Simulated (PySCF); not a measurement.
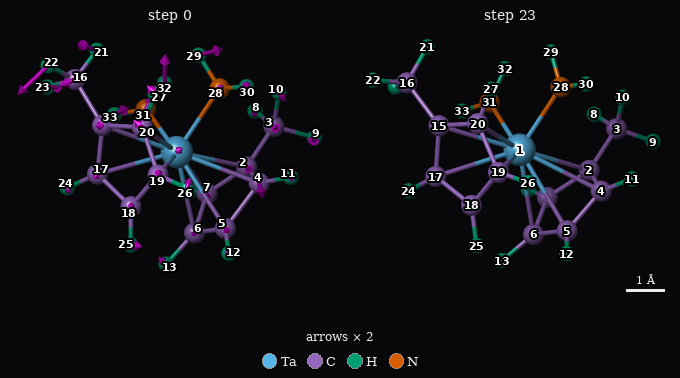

The structure of C$_{12}$H$_{18}$N$_{2}$Ta (multiplicity 2) before (left) and after (right) a relaxation, at one scale. The purple arrows give the displacements, magnified 2 times.

A ball-and-stick model, seen at a tilt.

The start comes from GFN1-xTB. Its atoms were then displaced at random by about 0.03 Å.

Level of theory: PySCF, PBE0-D3(BJ)/def2-SVP geometry optimisation, gas phase. 

**Describe what moved and what it gained.**

The run was cut off at its time limit before the relaxation converged, so the last structure is only a point on the way. After 23 geometry steps the energy has fallen by 196.6 kJ/mol. The largest move after the best rigid fit is that of an H atom, 0.58 Å. Largest moves by element: H 0.58 Å, C 0.23 Å, N 0.21 Å, Ta 0.11 Å. Among the contacts that change: C–Ta 2.308 → 2.450 Å, C–Ta 2.355 → 2.489 Å, C–Ta 2.396 → 2.529 Å, C–Ta 2.337 → 2.455 Å. Among the angles between lasting bonds that change: Ta–C–H 130.8° → 118.4°, H–C–H 98.2° → 108.4°, Ta–N–H 113.1° → 123.2°. Among other motions, torsion angles change about C–C by about 25°, N–Ta by about 20°. Cost: 89 min on 1 thread of Arm Neoverse V1 (shared host).
